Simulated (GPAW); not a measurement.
# 1T-BiSI monolayer: dipole along the normal against field, fitted and tested on a withheld row

System: 1T-BiSI monolayer, 1 I, 1 Bi and 1 S in the cell. Cell as run: a = 4.189, b = 4.189, c = 19.520 Å, angles 90.0, 90.0, 120.0°, 3 atoms. From the study “Screening of a field by 1T-BiSI monolayer”.

Method: GPAW, PAW setups; layer in a repeated cell with vacuum, relaxation of atoms and in-plane cell; induced dipole against applied field (GPAW 26.7.0). Settings shared by all rows: cutoff 400 eV. The levels nearest the Fermi level on the mesh lie 1.93 eV apart, so the slab is gapped there: the smearing puts the Fermi level inside the gap, and from either face the ionisation energy is the work function plus 1.0 eV. Both are Kohn-Sham levels on the mesh, and semilocal gaps are too small, so the affinity tends to come out too large and the ionisation energy too small. The relaxation of atoms and cell ran in a fully periodic cell without the dipole layer, so the atoms of this polar layer felt a small spurious field. The layer's cell and atoms come from the relaxation; spin-orbit coupling and temperature are left out.

Results; the value marked ? is withheld:

```
field (V/Å)  dipole along the normal (e·Å)
       -0.2                              ?
       -0.1                        -0.0806
      -0.05                        -0.0577
          0                        -0.0347
       0.05                        -0.0119
        0.1                         0.0110
        0.2                         0.0568
        0.3                         0.1026
```

Q: What dipole along the normal should the row at field = -0.2 V/Å hold? Fit a suitable law to the other rows.

**Law.** In a weak field the induced dipole is proportional to the field, so the points should lie on a straight line whose intercept is the permanent dipole. In symbols, p = c0 + c1 F, with dipole along the normal in e·Å.

**Fit.** Least squares on 7 rows: the means are 0.0714286 for F and -0.00207143 for the value; the sums about the means are Sxx = 0.119286 and Sxy = 0.0546257. So c1 = Sxy/Sxx = 0.45794 and c0 = -0.00207143 − c1 × 0.0714286 = -0.034781.

```
field (V/Å)  computed       fit  computed − fit
       -0.1   -0.0806  -0.08058        -0.00002
      -0.05   -0.0577  -0.05768        -0.00002
          0   -0.0347  -0.03478         0.00008
       0.05   -0.0119  -0.01188        -0.00002
        0.1    0.0110   0.01101        -0.00001
        0.2    0.0568   0.05681        -0.00001
        0.3    0.1026   0.10260         0.00000
```

The slope, 0.458 e Å²/V, is the response of the cell; times 14.40 eV Å it is a polarisability volume α of 6.59 Å³. Over the cell's area of 15.2 Å², 4πα/A = 5.45 Å, which in a slab model is d (1 − 1/ε).

**Prediction.** At field = -0.2 V/Å the law predicts -0.12637 e·Å. The computed value is -0.1264 e·Å, within one unit of its last digit of the prediction. The row lies beyond the fitted rows, so this is an extrapolation. The miss is of the size of the rounding of the printed values.

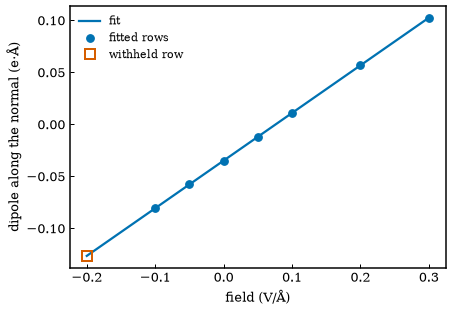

The rows, the fitted law and the withheld row.

Measured cost of this study's runs, whether or not they are used above (GPAW, whole script, PBE, BiSI, 3 atoms, k-mesh 9×9, cutoff 400 eV): 8 runs, 17 to 44 s each, on 1 thread of Intel Xeon Platinum 8488C (Sapphire Rapids), shared host.

[Logs are printed without paths, hosts, clocks, repeated set-up lines and the standing remarks that a program may print on its own settings, such as how far it seeks lower states.]

[Hosts, paths, dates, database ids (printed as entryN), source tags and the programs' standing remarks are cut or masked in the printed files.]
